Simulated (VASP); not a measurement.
# MgI₂ and CaI₂: how the bands change down the column

MgI₂ and CaI₂ in single layers of one structure, both from an r²SCAN calculation by VASP. They differ in one element alone, Mg and Ca, which stand in one column of the periodic table. Each panel has its zero at its own valence-band top.

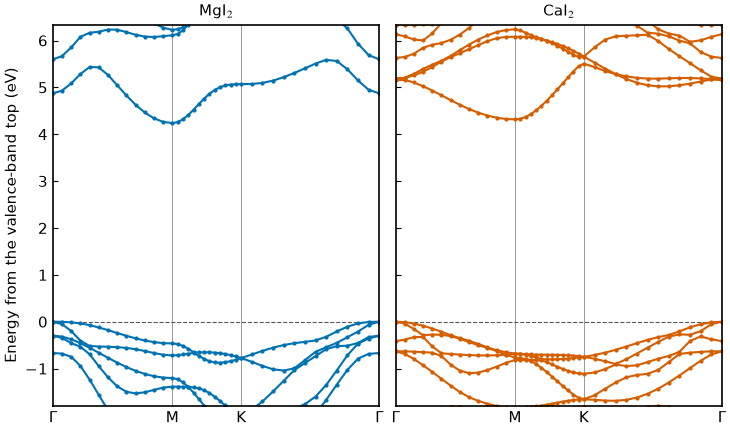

```
compound  a (Å)  gap on the path (eV)      kind  valence top  conduction bottom
    MgI₂   4.16                  4.24  indirect            Γ                  M
    CaI₂   4.47                  4.32  indirect            Γ                  M
```

From MgI₂ to CaI₂ the gap rises, from 4.24 to 4.32 eV. Both gaps are indirect on this path. Spin–orbit coupling is left out, which matters most for the heaviest of them.

Measured cost of the runs behind these results (VASP, SCF and bands, r2SCAN+rVV10, 3 atoms, k-mesh 9×9×1, cutoff 350 eV), on shared hosts:

| formula | hardware | wall time |
| --- | --- | --- |
| MgI2 | 4 MPI ranks of AMD EPYC 7R43 (Zen 3) | 85 s |
| CaI2 | 4 MPI ranks of Intel Xeon 6975P-C (Granite Rapids) | 74 s |
